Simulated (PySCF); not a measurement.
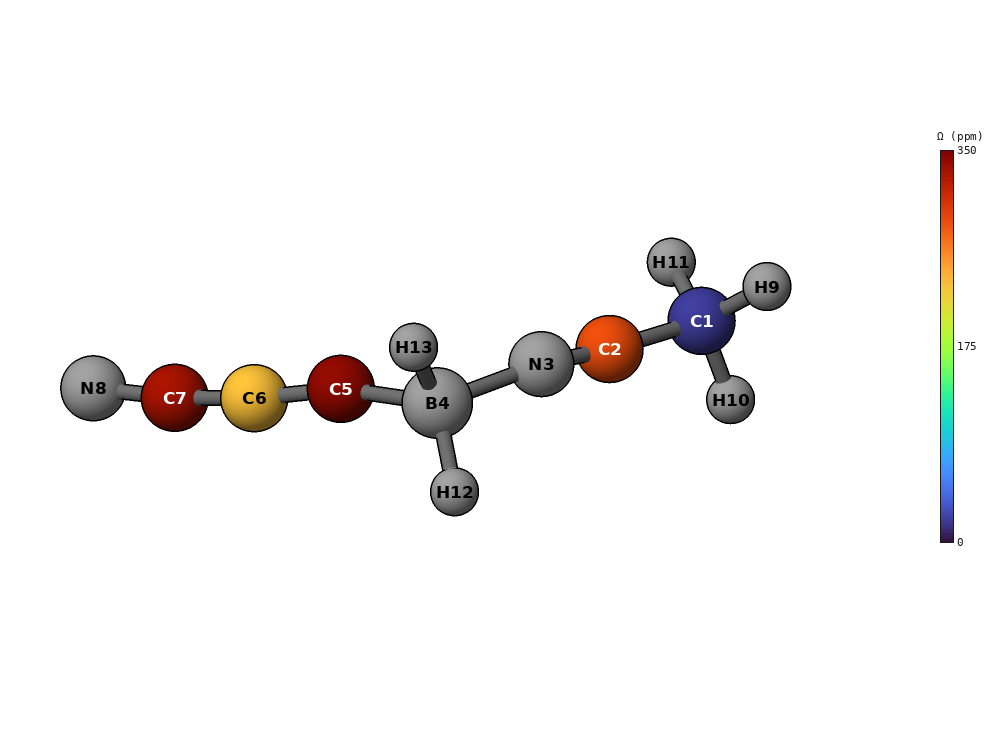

The C atoms are coloured by the span of their shielding tensor. Geometry: a distorted geometry made from a computed GFN2-xTB structure, not a minimum. Level of theory: GIAO PBE0/pcSseg-1 NMR shielding, non-relativistic, gas phase (PySCF 2.14.0). Principal shieldings σ11 ≤ σ22 ≤ σ33, span Ω = σ33 − σ11, skew κ = 3(σiso − σ22)/Ω.

Give the shielding tensors of the C atoms.

| atom | σ11 | σ22 | σ33 | σiso | Ω | κ |
| --- | --- | --- | --- | --- | --- | --- |
| C1 | 174.3 | 177.4 | 195.7 | 182.5 | 21.3 | 0.71 |
| C2 | −33.0 | −26.1 | 254.1 | 65.0 | 287.1 | 0.95 |
| C5 | −43.2 | −31.0 | 296.7 | 74.1 | 339.8 | 0.93 |
| C6 | 20.8 | 33.9 | 251.1 | 101.9 | 230.3 | 0.89 |
| C7 | −39.9 | −36.8 | 290.4 | 71.2 | 330.3 | 0.98 |

Shieldings and span in ppm.

Run time: the PBE0/pcSseg-1 NMR shielding run behind this (13 atoms in its input) took 13 s (wall time) on one thread of Arm Neoverse V2, with a peak memory of 0.73 GiB. The host was shared with other jobs, which can slow a run.
